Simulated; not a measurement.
**CH₆FN₂ (SMILES [NH3+]NCF) (charge +1): density, localisation and related maps**

Input file:

```
crystal:
  periodic: [false, false, false]
  atoms:
    - symbol: C
      position_ang: [-0.975602, 0.217466, 1.107026]
    - symbol: F
      position_ang: [-0.074036, 1.074407, 1.698978]
    - symbol: N
      position_ang: [0.633441, -0.106289, -0.596875]
    - symbol: "N"
      position_ang: [-0.274742, -0.757599, 0.310397]
    - symbol: H
      position_ang: [1.225160, -0.806226, -1.070138]
    - symbol: H
      position_ang: [1.240154, 0.599323, -0.132224]
    - symbol: H
      position_ang: [0.092421, 0.374623, -1.335061]
    - symbol: H
      position_ang: [0.280369, -1.395265, 0.887506]
    - symbol: H
      position_ang: [-1.544373, -0.335016, 1.869625]
    - symbol: H
      position_ang: [-1.658692, 0.808270, 0.474545]
basis:
  gaussian:
    orbitals: def2-TZVPD
total_charge: 1
hamiltonian:
  xc: pbe0
output:
  forces: true
  orbitals: {seedname: orbitals}
```

Command:

```sh
dft run input.yaml --threads 2 --pin off --max-ram 4350MiB --events-out events.jsonl --progress --plain --runs-dir runs
```

Geometry: B3LYP-D3(BJ)/def2-SVP.

All numbers below come from an electronic-structure code, isolated molecule in a Gaussian basis; Kohn-Sham density functional theory, functional PBE0.

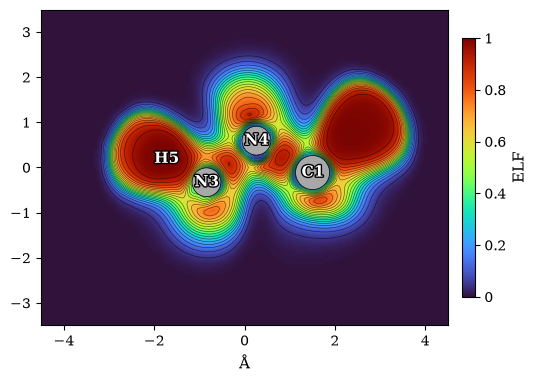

Figure 1. ELF on the plane of atoms N4, N3 and H5. Grey discs cover the atomic cores.

### What do the fields say about this system?

- Atoms in the plane: C, N and H.
- N–N (1.44 Å): the ELF peaks at about 0.90 between the atoms, as expected for a covalent bond.
- C–N (1.44 Å): the ELF peaks at about 0.95 between the atoms, as expected for a covalent bond.
- N–H (1.03 Å): the ELF climbs to about 1 towards the hydrogen, as it does in any bond to H (an ordinary covalent bond to hydrogen).

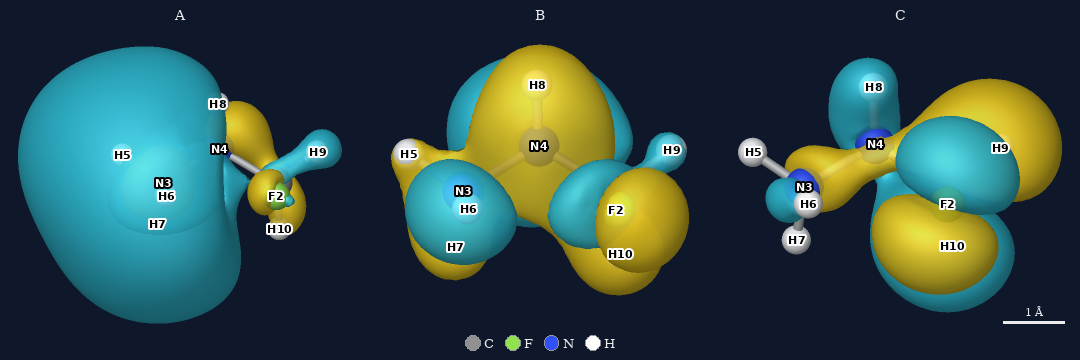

Figure 2. Three frontier orbitals at ±0.06 Å⁻³ᐟ² (yellow and cyan are the two phases), in no order.

### Order the three orbitals by energy and name them.

C is the HOMO−1 (−15.25 eV). Its weight (Hirshfeld) is mainly on F2 (about 50 %), C1 (about 20 %), H10 (about 10 %) and H9 (about 10 %). B is the HOMO (−14.28 eV). By Hirshfeld shares it lies mainly on N4 (about 65 %), F2 (about 10 %), C1 (about 5 %) and N3 (about 5 %). A is the LUMO (−5.43 eV). Its weight (Hirshfeld) is mainly on H5 (about 25 %), H7 (about 20 %), H6 (about 20 %) and N3 (about 20 %).

### What is the HOMO–LUMO gap?

8.85 eV between the orbital energies.

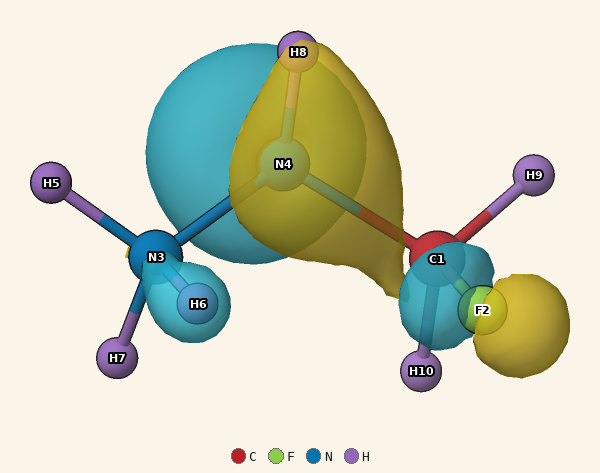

Figure 3. The HOMO at ±0.2 Å⁻³ᐟ² (yellow and cyan are the two phases), seen at a tilt.

### Describe this orbital and give its energy.

By Hirshfeld shares it lies mainly on N4 (about 65 %), F2 (about 10 %), C1 (about 5 %) and N3 (about 5 %). Its energy is −14.28 eV.

Run time: the run behind this (10 atoms in its input) took 4.8 s of wall time on 2 threads of Arm Neoverse V1. The host was shared with other jobs. The program was a development build.
